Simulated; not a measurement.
# Bands of F-CC-F chair monolayer along high-symmetry lines

F-CC-F chair monolayer; a = 2.598 Å in the plane. The plot shows bands calculated with the PBE functional (a plane-wave cutoff of 420 eV and 24 × 24 × 1 k-points). Zero is the top of the valence band.

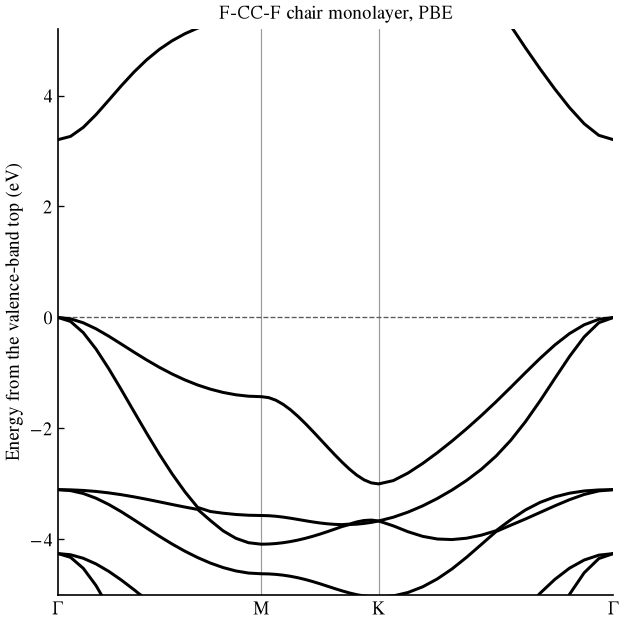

## Read from the plot

1. Where on the path is the highest filled state?
2. Where does the lowest empty state lie?
3. Is the gap on this path direct, and how large is it?

## Answers

1. At Γ.
2. At Γ.
3. Direct, 3.20 eV.

PBE as a rule gives too small a gap, so the measured one is probably larger.

The run (SCF, bands and DOS, PBE-D3(BJ), CF, 4 atoms, k-mesh 24×24×1, cutoff 420 eV) took 24 s on 2 threads of Intel Xeon at 2.50GHz (Skylake/Cascade Lake), shared host.
